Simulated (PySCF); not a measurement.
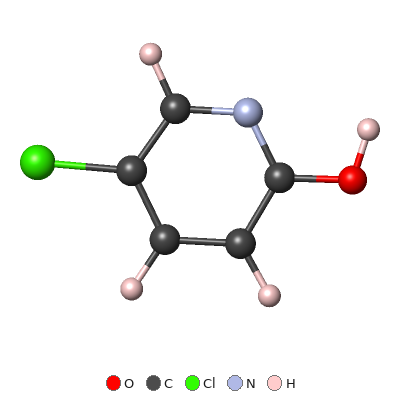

The molecule: C₅H₄ClNO (5-chloro-2-hydroxypyridine), SMILES Oc1ccc(Cl)cn1.

Simulated rotational absorption lines between 2 and 8 GHz at 1.5 K: rigid rotor with the equilibrium constants and dipole of one optimised conformer (PBE0-D3(BJ)/def2-SVP, PySCF), commonest isotopes; no centrifugal distortion, hyperfine structure, internal rotation or nuclear-spin weights; lines within 1 MHz of each other are summed.

> What are the rotational constants, and what kind of rotor is it?

Rotational constants A, B, C = 5.815, 1.007, 0.8586 GHz; Ray's κ = −0.94, a near-prolate asymmetric top.

> Assign the strongest lines, as J(Ka,Kc).

```
 GHz   upper   lower  type  relative intensity
7.43  4(0,4)  3(0,3)     a                1.00
7.75  4(1,3)  3(1,2)     a                0.86
7.16  4(1,4)  3(1,3)     a                0.76
5.58  3(0,3)  2(0,2)     a                0.52
```

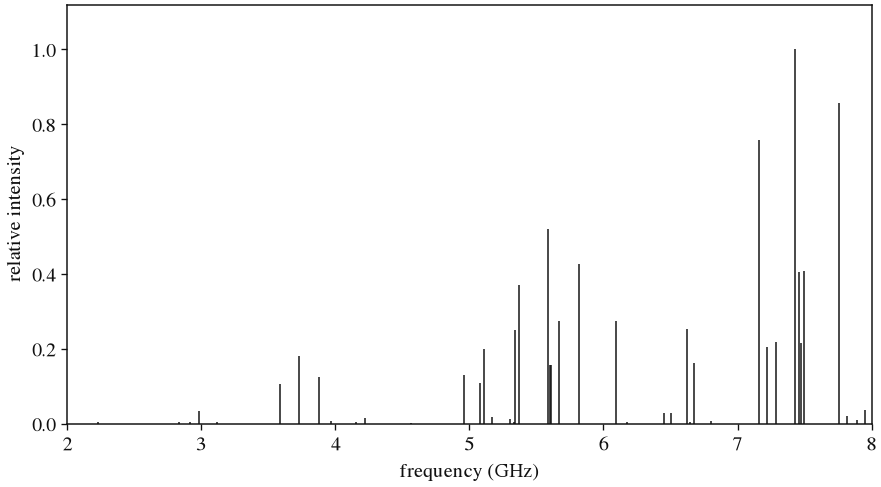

Caveats: coarse grid, loose stop and no frequency check, small forces are noise and the end may be a saddle.

Run time: the PBE0-D3(BJ)/def2-SVP geometry optimisation behind this (12 atoms in its input) took 45 s on one thread (processor not recorded).
